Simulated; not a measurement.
Consider C$_{6}$Ga (charge +1).

```xyz
7

Ga   -0.3649   -3.1997   -0.0905
C     0.9673   -0.1092    0.0018
C     0.1828    1.6073    0.0424
C    -0.1068   -0.9405   -0.0225
C    -1.1302    1.4106    0.0335
C     1.4181    1.1207    0.0338
C    -0.9663    0.1109    0.0015
```

Geometry: r2SCAN-D4/def2-SVP; not at a stationary point (largest force 0.9 eV/Å).

Level of theory: RKS PBE0-D4/def2-TZVP.

Predict the electron density and electron localisation function between the atoms.

Answer. C–C (1.31 Å): the density is about 2.4 e/Å³ at the midpoint; the ELF peaks at about 0.90 between the atoms (a multiple bond).
C–Ga (2.27 Å): ρ is about 0.42 e/Å³ halfway; the ELF peaks at about 0.95 in the valence shell of C, 0.7 Å from its nucleus, and is about 0.50 at the midpoint.
C–C (1.36 Å): the density is about 2.1 e/Å³ at the midpoint; the ELF peaks at about 0.90 between the atoms, as expected for a covalent bond.

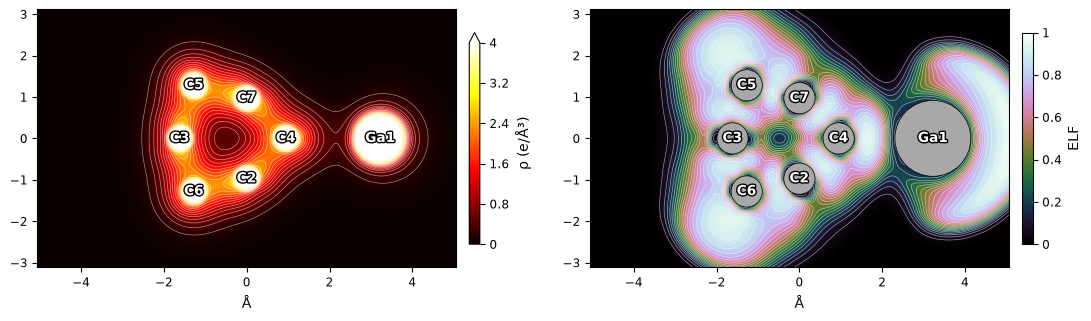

Computed electron density and electron localisation function on the molecular plane, in this order. Grey discs cover the atomic cores in the ELF map. 

Run time: the PBE0-D4/def2-TZVP single point behind this (7 atoms in its input) took 9 s of wall time on 4 threads of Arm Neoverse N1. The command was `dft run in.yaml --threads 4 --pin off --events-out ev --progress --plain --max-ram 4787MiB`. The host was shared with other jobs. The program was a development build.
